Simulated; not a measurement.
```yaml
atoms:
  - { symbol: C, position_ang: [0.0219, -1.2146, 2.6846] }
  - { symbol: Zn, position_ang: [0.0074, -0.4113, 0.9141] }
  - { symbol: O, position_ang: [-0.0667, -1.1549, -0.9098] }
  - { symbol: C, position_ang: [-0.0676, -0.4587, -1.9605] }
  - { symbol: C, position_ang: [-0.0185, 0.9297, -2.0540] }
  - { symbol: C, position_ang: [0.0405, 1.7773, -0.9510] }
  - { symbol: O, position_ang: [0.0593, 1.4488, 0.2658] }
  - { symbol: H, position_ang: [-0.6014, -2.1105, 2.7094] }
  - { symbol: H, position_ang: [-0.3476, -0.5131, 3.4348] }
  - { symbol: H, position_ang: [1.0379, -1.5040, 2.9629] }
  - { symbol: H, position_ang: [-0.1128, -1.0207, -2.9037] }
  - { symbol: H, position_ang: [-0.0271, 1.3750, -3.0397] }
  - { symbol: H, position_ang: [0.0746, 2.8569, -1.1530] }
```

Geometry: PBE0-D4/def2-TZVP.

All numbers below come from an electronic-structure code, RKS PBE0-D4/def2-TZVPP.

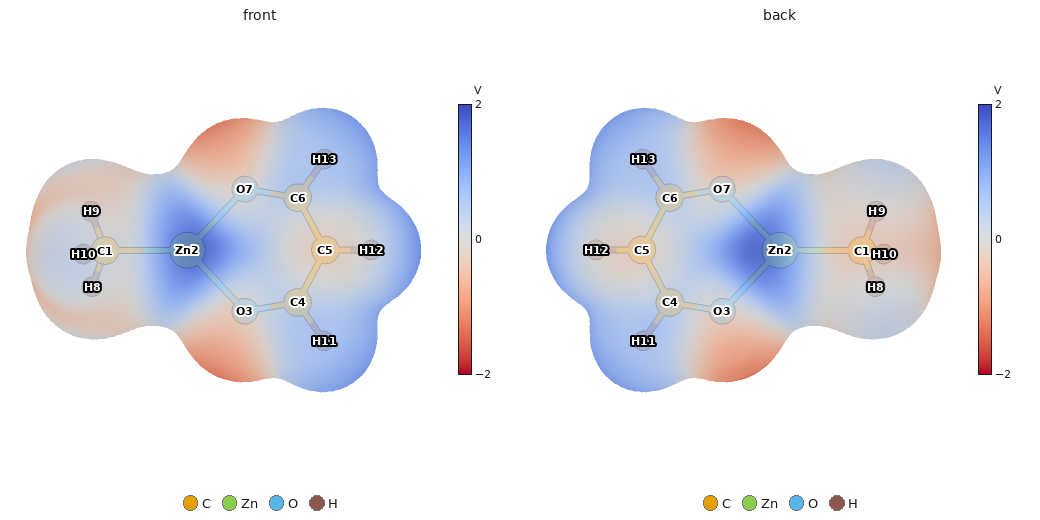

C$_{4}$H$_{6}$O$_{2}$Zn. The electrostatic potential painted on the density surface at 0.002 e/bohr³, seen from the front and from behind; the colour scale runs from red (negative) to blue (positive).

Where is the surface potential most negative and most positive?

Answer. The most negative region (about −1.2 V) lies over O3 and O7, the most positive (about +1.7 V) over Zn2.

A run of the PBE0-D4/def2-TZVPP single point behind this (13 atoms in its input) needed 4.5 s (wall time) on 8 threads of Arm Neoverse V1. The command was `dft run in.yaml --threads 8 --pin off --events-out ev --progress --plain --max-ram 18278MiB`. The host was shared with other jobs. The program was a development build.
